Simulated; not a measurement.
# Offsets and T(E) for GaN/MgO, part 4 of 5

Wanted: offsets, T(E) and decay with thickness for GaN/MgO. The lead is GaN rock salt(001) and the layer set into it MgO rock salt(001), on a common net of side 3.019 Å (+0.0 % and +0.5 % against typed lattice constants near PBE's). Layer spacings come from each crystal relaxed along the normal on that net, and the joins take the mean spacing. The first steps treat the bulk crystals alone.

PBE DFT, plane waves, PAW files (the session's first sound run).

So far, slowest decay in the lead, at its filling level (Å⁻¹): step 6 (transmission through the layer, stack GaN 8 / MgO 1 …) 0.133.

### Step 10. T(E) of the stack, stack GaN 8 / MgO 7, barrier thickness 14.86 Å

Level of this step: PBE DFT, plane waves, PAW files; ballistic transmission by layer matching, the first crystal as both leads.

System of this step: GaN (8) / MgO (7). The cell holds 30 atoms: 8 N, 8 Ga, 7 O and 7 Mg. Its edges and angles: a = 3.019 Å, b = 3.019 Å, c = 31.988 Å, α = 87.3°, β = 87.3°, γ = 90.0°. Regions: 0: GaN, 16 atoms (8 N and 8 Ga); 1: MgO, 14 atoms (7 O and 7 Mg). The structure's axis is c.

A thicker layer on the same net, with the same lead.

Input file input.yaml:

```yaml
crystal:
  lattice:
    - [3.019, 0.0, 0.0]
    - [0.0, 3.019, 0.0]
    - [1.5095, 1.5095, 31.9166624063]
  atoms:
    - { symbol: "N", position: [0.0, 0.0, 0.0] }
    - { symbol: Ga, position: [0.5, 0.5, 0.0] }
    - { symbol: "N", position: [0.4665807531, 0.4665807531, 0.0668384939] }
    - { symbol: Ga, position: [-0.0334192469, -0.0334192469, 0.0668384939] }
    - { symbol: "N", position: [-0.0668384939, -0.0668384939, 0.1336769877] }
    - { symbol: Ga, position: [0.4331615061, 0.4331615061, 0.1336769877] }
    - { symbol: "N", position: [0.3997422592, 0.3997422592, 0.2005154816] }
    - { symbol: Ga, position: [-0.1002577408, -0.1002577408, 0.2005154816] }
    - { symbol: "N", position: [-0.1336769877, -0.1336769877, 0.2673539755] }
    - { symbol: Ga, position: [0.3663230123, 0.3663230123, 0.2673539755] }
    - { symbol: "N", position: [0.3329037653, 0.3329037653, 0.3341924693] }
    - { symbol: Ga, position: [-0.1670962347, -0.1670962347, 0.3341924693] }
    - { symbol: "N", position: [-0.2005154816, -0.2005154816, 0.4010309632] }
    - { symbol: Ga, position: [0.2994845184, 0.2994845184, 0.4010309632] }
    - { symbol: "N", position: [0.2660652715, 0.2660652715, 0.4678694571] }
    - { symbol: Ga, position: [-0.2339347285, -0.2339347285, 0.4678694571] }
    - { symbol: O, position: [-0.2672619252, -0.2672619252, 0.5345238504] }
    - { symbol: Mg, position: [0.2327380748, 0.2327380748, 0.5345238504] }
    - { symbol: O, position: [0.1995029285, 0.1995029285, 0.6009941431] }
    - { symbol: Mg, position: [-0.3004970715, -0.3004970715, 0.6009941431] }
    - { symbol: O, position: [-0.3337322179, -0.3337322179, 0.6674644358] }
    - { symbol: Mg, position: [0.1662677821, 0.1662677821, 0.6674644358] }
    - { symbol: O, position: [0.1330326357, 0.1330326357, 0.7339347285] }
    - { symbol: Mg, position: [-0.3669673643, -0.3669673643, 0.7339347285] }
    - { symbol: O, position: [-0.4002025106, -0.4002025106, 0.8004050213] }
    - { symbol: Mg, position: [0.0997974894, 0.0997974894, 0.8004050213] }
    - { symbol: O, position: [0.066562343, 0.066562343, 0.866875314] }
    - { symbol: Mg, position: [-0.433437657, -0.433437657, 0.866875314] }
    - { symbol: O, position: [-0.4666728034, -0.4666728034, 0.9333456067] }
    - { symbol: Mg, position: [0.0333271966, 0.0333271966, 0.9333456067] }
kpoints:
  mp_grid: { grid: [8, 8, 1] }
scf:
  occupations: { method: fermi_dirac, width: 0.02585 }
  max_iter: 120
hamiltonian:
  xc: pbe
output:
  eigenvalues: true
  dos: { projected: true, e_range: [-5, 7], de: 0.05 }
  transmission:
    leads: [[6, 8]]
    kpoints: [[0.0, 0.0], [0.1745, 0.1745]]
    e_range: [-1.7, 2.2]
    de: 0.05
  write_potential: true
  write_density: true
  volumetric_format: npy
checkpoint:
  write: b7.run
  compress: false
  write_wavefunctions: false
```

Started as:

```bash
dft run input.yaml --threads 4 --pin off --max-ram 10240MiB --backend cpu --events-out ev --progress --plain --runs-dir out
```

Numbers of over 12 decimals in the logs are rounded to 6 here.

What it wrote:

```text
[...]
Crystal: 30 atoms, lattice volume = 290.900 Å³
Basis set: ecut = 420 eV, 5591 PW (Γ)
Bands: 158, of which v1, the nominal top of the filled ones, is band 128 counted from 1 (127 counted from 0)
Symmetry: 4 space group operations
k-points: 21 of 64
[...]
k-point 20: bands = [... 124 lower, 8.4309, 8.4320, 8.6924, 8.6926, 12.2137, 12.2137, 13.1776, 13.1777, ... 26 higher]
--- Transmission ---
  basis      : 81 plane waves across, 44 finite elements along
  points     : 2, as listed
[...]
channels       : 0.000000e0 a spin
[...]
slowest decay  : 0.0977 /Å at (0.0000, 0.0000)
  junction   : crystal 0 to crystal 0, 8.16 to 37.95 Å
    transmission   : 0.000000e0 a spin
[...]
[key lines of the parts left out:]
SCF converged after 9 iterations
Free energy (F): -50794.425086 eV
Fermi energy:    11.820341 eV
```

The job ended after 9.1 s (4 threads of AMD EPYC 9R45, shared host; peak memory 1.6 GiB).

One spin. Transmission, mean over the listed wavevectors against energy, zero at the Fermi level:

| energy (eV) | transmission, mean over the listed wavevectors |
| --- | --- |
| -1.5000 | 3.9e-4 |
| -1.2500 | 1.9e-4 |
| -1.0000 | 6.8e-5 |
| -0.7500 | 2.0e-10 |
| -0.5000 | 2.5e-11 |
| -0.2500 | 0 |
| 0.0000 | 0 |
| 0.2500 | 6.6e-9 |
| 0.5000 | 1.6e-7 |
| 0.7500 | 2.2e-6 |
| 1.0000 | 3.2e-5 |
| 1.2500 | 8.5e-4 |
| 1.5000 | 0.170 |
| 1.5500 | 0.274 |
| 1.7500 | 0.104 |
| 2.0000 | 0.294 |

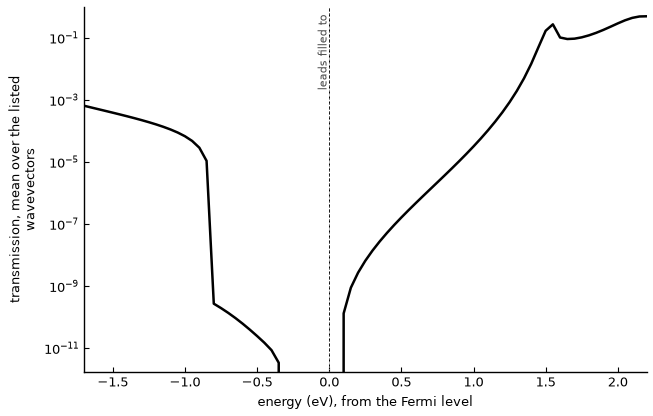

Transmission, mean over the listed wavevectors, plotted against energy.

At the listed wavevectors the lead's channels close after -0.35 eV and open again at +0.10 eV (grid energies). At +0.30 eV, 0.2 eV over the upper of these grid energies, the mean transmission is 1.4e-8, and at -0.55 eV it is 4.0e-11. In the worse lead the potential repeats within 2.4 meV, which the program lets pass.

### Step 11. The series together

Times are for 4 threads of AMD EPYC 9R45, shared host. The series side by side:

| no. | barrier thickness (Å) | potential step in the lower lead (meV) | time | memory (GiB) |
| --- | --- | --- | --- | --- |
| 1 | 2.13 | 2.4 | 3.5 s | 0.91 |
| 2 | 4.25 | 2.5 | 3.3 s | 0.92 |
| 3 | 8.49 | 2.4 | 4.4 s | 1.1 |
| 4 | 10.61 | 2.4 | 6.4 s | 1.4 |
| 5 | 14.86 | 2.4 | 9.1 s | 1.6 |

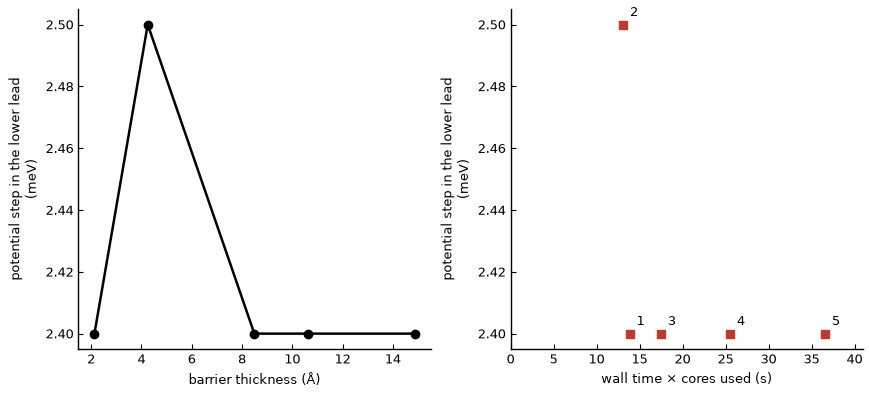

The series as plots; the last panel sets the first result against cost, with the runs numbered as in the table.

The runs together. Table of transmission, mean over the listed wavevectors by energy, zero at the Fermi level:

| energy (eV) | 2.13 | 4.25 | 8.49 | 10.61 | 14.86 |
| --- | --- | --- | --- | --- | --- |
| -1.5000 | 0.876 | 0.172 | 0.0159 | 0.00464 | 3.9e-4 |
| -1.2500 | 0.644 | 0.131 | 0.00937 | 0.00257 | 1.9e-4 |
| -1.0000 | 0.565 | 0.0673 | 0.00372 | 9.8e-4 | 6.8e-5 |
| -0.7500 | 0.331 | 0.00753 | 9.5e-6 | 1.6e-7 | 2.0e-10 |
| -0.5000 | 0.100 | 0.00334 | 4.7e-6 | 9.5e-8 | 2.5e-11 |
| -0.2500 | 0.0349 | 0 | 0 | 0 | 0 |
| 0.0000 | 0 | 0 | 0 | 0 | 0 |
| 0.2500 | 0 | 6.8e-5 | 9.7e-8 | 9.7e-8 | 6.6e-9 |
| 0.5000 | 0.0100 | 1.2e-4 | 3.8e-6 | 1.9e-6 | 1.6e-7 |
| 0.7500 | 0.0310 | 3.4e-5 | 4.7e-5 | 2.0e-5 | 2.2e-6 |
| 1.0000 | 0.0811 | 3.5e-4 | 5.0e-4 | 2.2e-4 | 3.2e-5 |
| 1.2500 | 0.225 | 0.0164 | 0.00829 | 0.00401 | 8.5e-4 |
| 1.5000 | 0.499 | 0.500 | 0.429 | 0.341 | 0.170 |
| 1.5500 | 0.486 | 0.431 | 0.499 | 0.454 | 0.274 |
| 1.7500 | 0.277 | 0.436 | 0.221 | 0.161 | 0.104 |
| 2.0000 | 0.503 | 0.351 | 0.202 | 0.192 | 0.294 |

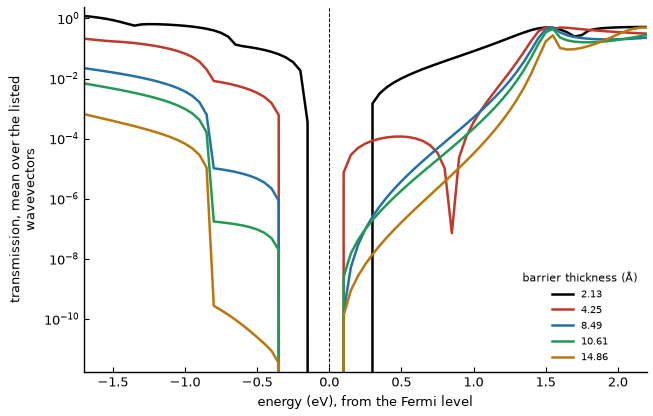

Transmission, mean over the listed wavevectors, plotted against energy.

### Step 12. Aligning the bands

This step: Band offsets by the line-up of averaged potentials, PBE DFT, plane waves, PAW files.

The middles of both crystals in the thickest stack are taken as bulk-like. The averaged potential there ties each bulk run's band edges to one scale.

Input file align.yaml:

```yaml
offset:
  left: { bulk: { run: GaN.run }, window: [5.864, 10.13], period: 2.1333 }
  right: { bulk: { run: MgO.run }, window: [21.837, 26.08], period: 2.1215 }
  interface: { run: b7.run, axis: 3 }
```

Started as:

```bash
dft align-bands align.yaml -- --threads 4 --pin off
```

What it wrote:

```text
valence offset -2.433 eV, conduction offset +1.579 eV (right less left)
  left: levels by pbe on the potential of pbe; from 5.86 to 10.13 Å its average varies by 0.0021 eV and climbs by -0.0018; the bulk's density to 0.00 %
  right: levels by pbe on the potential of pbe; from 21.84 to 26.08 Å its average varies by 0.0011 eV and climbs by -0.0009; the bulk's density to 0.00 %
  line-up -0.8113 eV
```

The job ended after 0.06 s (4 threads).

This step gave:

```
valence-band offset                            : -2.433 eV
conduction-band offset                         : 1.579 eV
line-up of the mean potentials                 : -0.8113 eV
climb of the potential across the left window  : -0.001832 eV
climb of the potential across the right window : -9.17e-4 eV
```

The valence offset is -2.43 eV. Inside the windows the averaged potential varies by 0.0021 eV at most, within the program's limit of 0.03 eV. By hand: the valence edge lies +6.462 eV from the mean potential in the first crystal and +4.840 eV in the second, and the means differ by -0.811 eV across the join, so the offset is (+4.840) − (+6.462) + (-0.811) = -2.433 eV.

### Step 13. The alignment as a diagram

This step: Band alignment, PBE DFT, plane waves, PAW files.

No new run: the edges on one scale.

The band alignment (eV, zero at the valence edge of the left side):

|  | conduction bottom | valence top |
| --- | --- | --- |
| GaN (PBE) | 0.40 | 0.00 |
| MgO (PBE) | 1.98 | -2.43 |

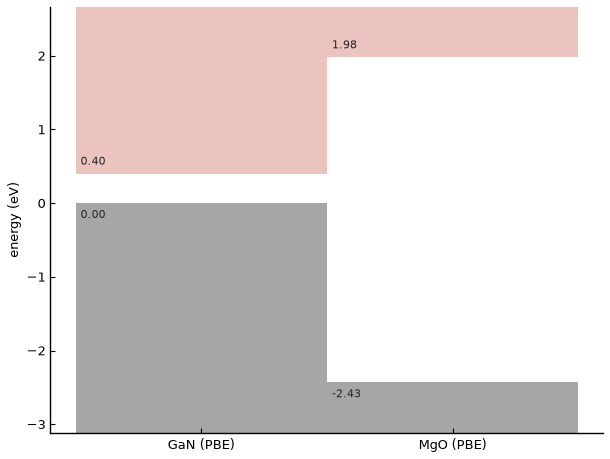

Band alignment. Shaded: valence and conduction bands.

### Step 14. Relaxing the interfaces

This step: PBE DFT, plane waves, PAW files.

The stack is relaxed at a fixed cell, since the spacings at the joins were only estimated. The total length stays as laid. The atoms in the middle of the lead are held.

input.yaml, as its differences from that of step 10:

```diff
@@ -39,3 +39,3 @@
 scf:
-  occupations: { method: fermi_dirac, width: 0.02585 }
+  occupations: { method: fixed }
   max_iter: 120
@@ -43,16 +43,7 @@
   xc: pbe
+relax:
+  f_tol: 0.03
+  max_steps: 40
+  constraints: [{ sites: [2, 3, 4, 5, 6, 7, 8, 9, 10, 11, 12, 13] }]
 output:
-  eigenvalues: true
-  dos: { projected: true, e_range: [-5, 7], de: 0.05 }
-  transmission:
-    leads: [[6, 8]]
-    kpoints: [[0.0, 0.0], [0.1745, 0.1745]]
-    e_range: [-1.7, 2.2]
-    de: 0.05
-  write_potential: true
-  write_density: true
-  volumetric_format: npy
-checkpoint:
-  write: b7.run
-  compress: false
-  write_wavefunctions: false
+  forces: true
```

Started as:

```bash
dft run input.yaml --threads 4 --pin off --max-ram 10240MiB --backend cpu --events-out ev --progress --plain --runs-dir out
```

What it wrote:

```text
[...]
Crystal: 30 atoms, lattice volume = 290.900 Å³
Basis set: ecut = 420 eV, 5591 PW (Γ), exchange–correlation on 48×48×432 points (8 copies of the dense FFT grid, shifted against one another)
Bands: 158, of which v1, the nominal top of the filled ones, is band 128 counted from 1 (127 counted from 0)
Symmetry: 4 space group operations
k-points: 21 of 64
[...]
SCF iter   1: F=—  HF=-50794.428821 eV  |F-HF|=—  |Δ(HF+E_count)|=         —  Δρ=2.14e-3  dr2=3.18e-2  ethr=1.77e-3  ⟨swp⟩=4.7  Hψ=10588  notcnv=0  defer=545
[...]
SCF iter   6: F=-50794.425217 eV  HF=-50794.425217 eV  |F-HF|=1.19e-7  |Δ(HF+E_count)|=   1.10e-7  Δρ=1.48e-5  dr2=5.47e-7  ethr=1.95e-9  ⟨swp⟩=2.0  Hψ=9122  notcnv=0
SCF 1 converged in 6 iterations: F = -50794.425217 eV  dr2 = 5.47e-7
[...]
relax step   1: F+E_penalty+E_count = -50794.42521675 eV  Δ(F+E_penalty+E_count) = +0.000e0 eV  max|allowed force component| = 5.253e-1 eV/Å  Δτ_max = 0.0000 Å  (6 SCF iters, dr2 threshold 2.25e-5 eV, accepted)
[...]
SCF iter   4: F=-50794.447246 eV  HF=-50794.447253 eV  |F-HF|=6.79e-6  |Δ(HF+E_count)|=   1.63e-5  Δρ=7.40e-5  dr2=1.66e-5  ethr=6.74e-9  ⟨swp⟩=3.0  Hψ=11885  notcnv=0
SCF 2 converged in 4 iterations: F = -50794.447246 eV  dr2 = 1.66e-5
relax step   2: F+E_penalty+E_count = -50794.44724591 eV  Δ(F+E_penalty+E_count) = -2.203e-2 eV  max|allowed force component| = 3.053e-1 eV/Å  Δτ_max = 0.0136 Å  (4 SCF iters, dr2 threshold 1.72e-5 eV, accepted)
SCF iter   1: F=—  HF=-50794.462741 eV  |F-HF|=—  |Δ(HF+E_count)|=         —  Δρ=2.79e-3  dr2=1.19e-2  ethr=3.33e-5  ⟨swp⟩=4.2  Hψ=6476  notcnv=0  defer=583
[...]
SCF iter   5: F=-50794.459808 eV  HF=-50794.459811 eV  |F-HF|=3.05e-6  |Δ(HF+E_count)|=   7.48e-7  Δρ=3.25e-5  dr2=4.37e-6  ethr=2.28e-9  ⟨swp⟩=3.0  Hψ=11505  notcnv=0
SCF 3 converged in 5 iterations: F = -50794.459808 eV  dr2 = 4.37e-6
[...]
relax step   3: F+E_penalty+E_count = -50794.45980793 eV  Δ(F+E_penalty+E_count) = -1.256e-2 eV  max|allowed force component| = 6.431e-2 eV/Å  Δτ_max = 0.0229 Å  (5 SCF iters, dr2 threshold 5.82e-6 eV, accepted)
SCF iter   1: F=—  HF=-50794.460276 eV  |F-HF|=—  |Δ(HF+E_count)|=         —  Δρ=4.57e-4  dr2=5.61e-4  ethr=3.42e-6  ⟨swp⟩=3.1  Hψ=6351  notcnv=0  defer=588
[...]
SCF iter   6: F=-50794.460396 eV  HF=-50794.460396 eV  |F-HF|=1.63e-8  |Δ(HF+E_count)|=   8.12e-9  Δρ=3.65e-6  dr2=3.18e-8  ethr=3.91e-11  ⟨swp⟩=4.0  Hψ=11131  notcnv=0
SCF 4 converged in 6 iterations: F = -50794.460396 eV  dr2 = 3.18e-8
relax step   4: F+E_penalty+E_count = -50794.46039611 eV  Δ(F+E_penalty+E_count) = -5.882e-4 eV  max|allowed force component| = 1.172e-2 eV/Å  Δτ_max = 0.0049 Å  (6 SCF iters, accepted)
SCF converged after 6 iterations
Free energy (F): -50794.460396 eV
[...]
Internal energy: -50794.460396 eV  (E = F + TS)
E sigma→0 (E₀):  -50794.460396 eV
Fermi energy:    11.268829 eV
[...]
--- Forces (eV/Å), atoms counted from 1 ---
  atom   1  N      0.00000075     0.00000075    -0.00704132
  atom   2  Ga     0.00000066     0.00000066     0.00284301
  atom   3  N     -0.00000485    -0.00000485     0.09996809
  atom   4  Ga    -0.00000303    -0.00000303    -0.04007335
  atom   5  N     -0.00000092    -0.00000092     0.01205530
  atom   6  Ga    -0.00000008    -0.00000008     0.01129993
  atom   7  N      0.00000046     0.00000046    -0.00344793
  atom   8  Ga     0.00000005     0.00000005    -0.00192285
  atom   9  N     -0.00000046    -0.00000046     0.00344793
  atom  10  Ga    -0.00000005    -0.00000005     0.00192285
  atom  11  N      0.00000092     0.00000092    -0.01205530
  atom  12  Ga     0.00000008     0.00000008    -0.01129993
  atom  13  N      0.00000485     0.00000485    -0.09996809
  atom  14  Ga     0.00000303     0.00000303     0.04007335
  atom  15  N     -0.00000075    -0.00000075     0.00704132
  atom  16  Ga    -0.00000066    -0.00000066    -0.00284301
  atom  17  O      0.00000102     0.00000102    -0.00421956
  atom  18  Mg    -0.00000154    -0.00000154     0.01171947
  atom  19  O      0.00000065     0.00000065     0.00026473
  atom  20  Mg    -0.00000051    -0.00000051     0.00578234
  atom  21  O      0.00000009     0.00000009     0.00128214
  atom  22  Mg     0.00000010     0.00000010    -0.00029396
  atom  23  O      0.00000000     0.00000000     0.00000000
  atom  24  Mg     0.00000000     0.00000000     0.00000000
  atom  25  O     -0.00000009    -0.00000009    -0.00128214
  atom  26  Mg    -0.00000010    -0.00000010     0.00029396
  atom  27  O     -0.00000065    -0.00000065    -0.00026473
  atom  28  Mg     0.00000051     0.00000051    -0.00578234
  atom  29  O     -0.00000102    -0.00000102     0.00421956
  atom  30  Mg     0.00000154     0.00000154    -0.01171947
  max |Σ_I F_I| component: 3.47e-18 eV/Å
--- Relaxed structure (4 steps of the walk, 4 accepted, 0 SCFs on fresh bases) ---
  F+E_penalty+E_count = -50794.46039611 eV   max|allowed force component| = 1.172e-2 eV/Å
  atoms:
    - { symbol: N, position: [-0.000386515, -0.000386515, 0.000772183] }
    - { symbol: Ga, position: [0.499403, 0.499403, 0.00119358] }
    - { symbol: N, position: [0.466581, 0.466581, 0.06683849389] }
    - { symbol: Ga, position: [-0.033419, -0.033419, 0.06683849389] }
    - { symbol: N, position: [-0.066838, -0.066838, 0.133677] }
    - { symbol: Ga, position: [0.433162, 0.433162, 0.133677] }
    - { symbol: N, position: [0.399742, 0.399742, 0.20051548159] }
    - { symbol: Ga, position: [-0.100258, -0.100258, 0.20051548159] }
    - { symbol: N, position: [-0.133677, -0.133677, 0.26735397549] }
    - { symbol: Ga, position: [0.366323, 0.366323, 0.26735397549] }
    - { symbol: N, position: [0.332904, 0.332904, 0.334192] }
    - { symbol: Ga, position: [-0.167096, -0.167096, 0.334192] }
    - { symbol: N, position: [-0.200515, -0.200515, 0.401031] }
    - { symbol: Ga, position: [0.299485, 0.299485, 0.401031] }
    - { symbol: N, position: [0.266452, 0.266452, 0.467097] }
    - { symbol: Ga, position: [-0.233338, -0.233338, 0.466676] }
    - { symbol: O, position: [-0.267673, -0.267673, 0.535348] }
    - { symbol: Mg, position: [0.232666, 0.232666, 0.534670] }
    - { symbol: O, position: [0.199290, 0.199290, 0.601421] }
    - { symbol: Mg, position: [-0.300782, -0.300782, 0.601565] }
    - { symbol: O, position: [-0.333861, -0.333861, 0.667722] }
    - { symbol: Mg, position: [0.166150, 0.166150, 0.667701] }
    - { symbol: O, position: [0.133033, 0.133033, 0.733935] }
    - { symbol: Mg, position: [-0.366967, -0.366967, 0.733935] }
    - { symbol: O, position: [-0.400074, -0.400074, 0.800148] }
    - { symbol: Mg, position: [0.099915, 0.099915, 0.800169] }
    - { symbol: O, position: [0.066775, 0.066775, 0.866448] }
    - { symbol: Mg, position: [-0.433153, -0.433153, 0.866305] }
    - { symbol: O, position: [-0.466262, -0.466262, 0.932522] }
    - { symbol: Mg, position: [0.033399, 0.033399, 0.933200] }
```

Run time: 14 s. Hardware: 4 threads; peak memory 1.7 GiB.

Step by step:

| step | energy less that of the first step (eV) | largest force component (eV/Å) |
| --- | --- | --- |
| 1 | 0.0000 | 0.5253 |
| 2 | -0.0220 | 0.3053 |
| 3 | -0.0346 | 0.0643 |
| 4 | -0.0352 | 0.0117 |

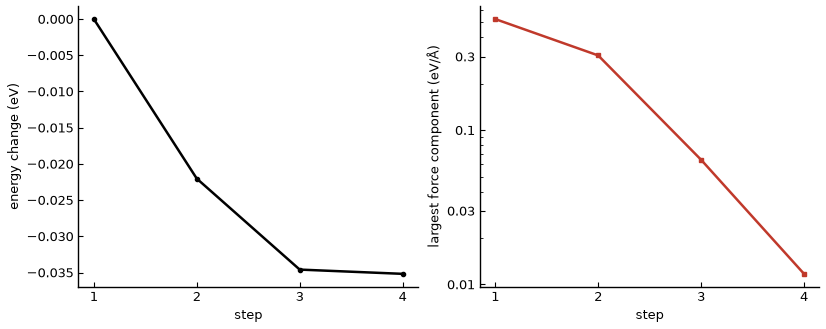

Energy and largest force along the relaxation.

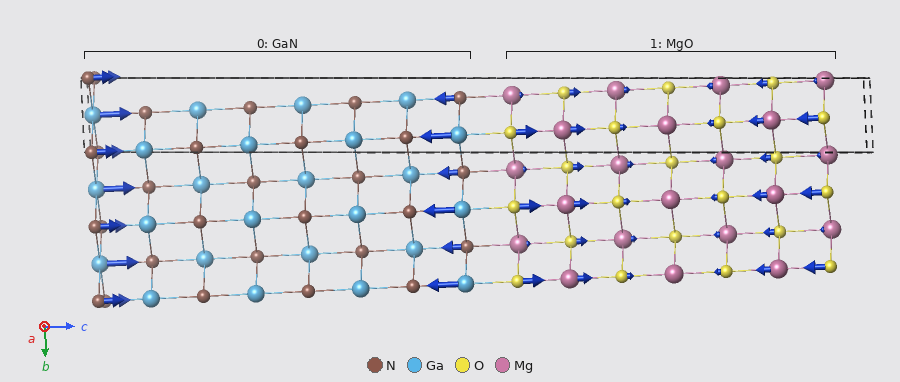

Displacements in the relaxation, exaggerated; the longest in the cell stands for 0.04 Å. 1×3×1 cells are drawn. Some periodic images of atoms are drawn too.

The atoms that moved most (Å):

| atom | dx | dy | dz | length |
| --- | --- | --- | --- | --- |
| Ga16 | 0.000 | 0.000 | -0.038 | 0.038 |
| Ga2 | 0.000 | 0.000 | 0.038 | 0.038 |
| O29 | 0.000 | 0.000 | -0.026 | 0.026 |
| O17 | 0.000 | 0.000 | 0.026 | 0.026 |
| N15 | 0.000 | 0.000 | -0.025 | 0.025 |
| N1 | 0.000 | 0.000 | 0.025 | 0.025 |
| Mg28 | 0.000 | 0.000 | -0.018 | 0.018 |
| Mg20 | 0.000 | 0.000 | 0.018 | 0.018 |

Final coordinates:

```xyz
30
Lattice="3.0190 0.0000 0.0000 0.0000 3.0190 0.0000 1.5095 1.5095 31.9167" Properties=species:S:1:pos:R:3 pbc="T T T"
N     0.0000    0.0000    0.0246
Ga    1.5095    1.5095    0.0381
N     1.5095    1.5095    2.1333
Ga    0.0000    0.0000    2.1333
N     0.0000    0.0000    4.2665
Ga    1.5095    1.5095    4.2665
N     1.5095    1.5095    6.3998
Ga    0.0000    0.0000    6.3998
N     0.0000    0.0000    8.5330
Ga    1.5095    1.5095    8.5330
N     1.5095    1.5095   10.6663
Ga    0.0000    0.0000   10.6663
N     0.0000    0.0000   12.7996
Ga    1.5095    1.5095   12.7996
N     1.5095    1.5095   14.9082
Ga    0.0000    0.0000   14.8947
O     0.0000    0.0000   17.0865
Mg    1.5095    1.5095   17.0649
O     1.5095    1.5095   19.1954
Mg    0.0000    0.0000   19.1999
O     0.0000    0.0000   21.3115
Mg    1.5095    1.5095   21.3108
O     1.5095    1.5095   23.4247
Mg    0.0000    0.0000   23.4247
O     0.0000    0.0000   25.5380
Mg    1.5095    1.5095   25.5387
O     1.5095    1.5095   27.6541
Mg    0.0000    0.0000   27.6496
O     0.0000    0.0000   29.7630
Mg    1.5095    1.5095   29.7846
```

This step gave:

```yaml
free_energy: -50794.4604 eV
fermi_energy: 11.27 eV
```

The largest force component on a free atom ends at 0.012 eV/Å.

(Continued in part 5 of 5.)

[Logs are printed without paths, hosts, clocks, repeated set-up lines and the standing remarks that a program may print on its own settings, such as how far it seeks lower states.]

[Hosts, paths, dates, database ids (printed as entryN), source tags and the programs' standing remarks are cut or masked in the printed files.]
